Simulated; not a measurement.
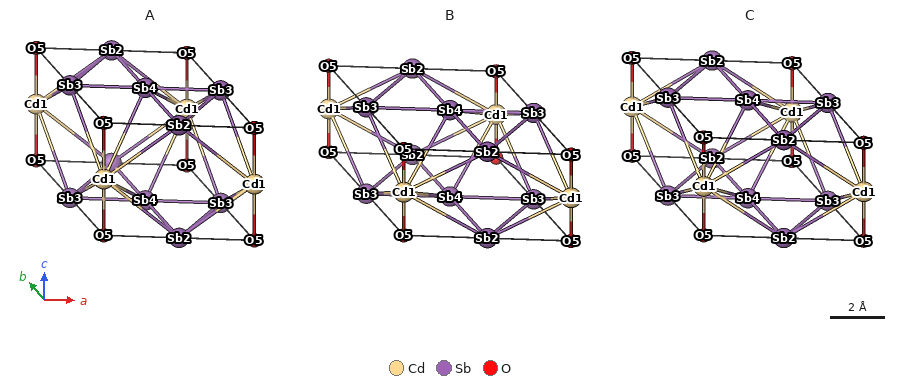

3 geometries from one relaxation of a crystal of CdSb₃O (a generated structure, set up in P6/mmm) (coarse preliminary run), in shuffled order. The picture is a ball-and-stick view of the cell of the calculation, seen from a free direction.

Level of theory: DFT PBE, scalar-relativistic, plane waves, PAW. Set-up: plane-wave cutoff 420 eV; k-point mesh 6 × 6 × 4; occupations gaussian; smearing width 0.1 eV; no spin polarisation; cell and atoms relaxed; force threshold 0.04 eV/Å; at most 70 steps.

> Order the frames from highest to lowest energy.

A, C, B. They are steps 0, 3, 10, at +329 meV per atom, +91.8 meV per atom relative to the last. After 8 accepted moves (10 points after the start) the energy has fallen by 329 meV per atom. All forces vanish by symmetry, so only the cell relaxes. The pressure goes from 3.79 to 0.05 GPa. The SCF was repeated twice at an unchanged geometry on a basis and grid sized afresh for the cell, which shifted the energy by 7.2 meV per atom at most. The atoms keep their places relative to the cell (all moves are under 0.005 Å). Cell: a = b 5.663 → 6.290 Å (+11.1 %), c 5.076 → 3.896 Å (−23.2 %). Volume −5.3 %. Near-neighbour distances that change, for instance: Cd1–O5 2.538 → 1.948 Å, Sb2–Sb3 2.832 → 3.145 Å, Cd1–Sb2 3.803 → 3.700 Å. The space group stays P6/mmm (No. 191).

The PBE cell relaxation behind this (5 atoms in its input) took 50 s on one thread of Intel Xeon 6975P-C (Granite Rapids), with a peak memory of 0.53 GiB. Launch command: `dft run input.yaml --threads 1 --pin off --max-ram 2560MiB --backend cpu --events-out ev --progress --plain --runs-dir out`. The host was shared with other jobs. The program was a development build.
